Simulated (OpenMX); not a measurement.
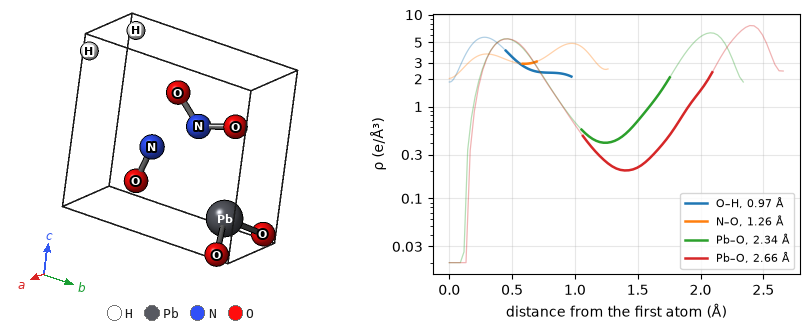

The picture shows: HPbNO4. Valence electron density along straight lines between neighbouring atoms. Thin, pale parts lie inside the atomic spheres. The structure is drawn too.

Space group P1; a generated structure, not necessarily the stable one; not relaxed (largest force 1.1 eV/Å); computed pressure about 2 GPa in this cell.

All numbers below come from Kohn-Sham DFT of a periodic cell, PBE, OpenMX 2013 PBE set in OpenMX 3.8.5.

Core electrons are replaced by pseudopotentials, and the valence fields are smoothed inside the atomic spheres.

```xyz
7
Lattice="4.2753 -0.0004 0.0064 -2.0840 5.2077 -0.0491 -2.1238 -1.8657 4.9149" Properties=species:S:1:pos:R:3 pbc="T T T"
H     2.2338   -1.5247    4.4769
Pb    0.1373    4.0030    0.6652
N    -2.0197    1.5311    2.4473
O     2.2736    4.7756    0.1022
O    -1.9905    2.6889    2.9560
O     2.2225    1.4102    1.1945
O    -2.0163    0.5081    3.1892
```

What can be read from the curves?

O–H (0.97 Å): ρ is about 3.6 e/Å³ halfway.
N–O (1.26 Å): ρ is about 2.9 e/Å³ halfway.
Pb–O (2.34 Å): ρ at the midpoint is about 0.42 e/Å³.
Pb–O (2.66 Å): the density is about 0.21 e/Å³ at the midpoint.

Run time: the PBE single point behind this (7 atoms in its input) took 3.8 min of wall time on one thread of Intel Xeon 6975P-C (Granite Rapids). Command: `openmx HPbNO4.dat -nt 1 > HPbNO4.std`. The host was shared with other jobs.
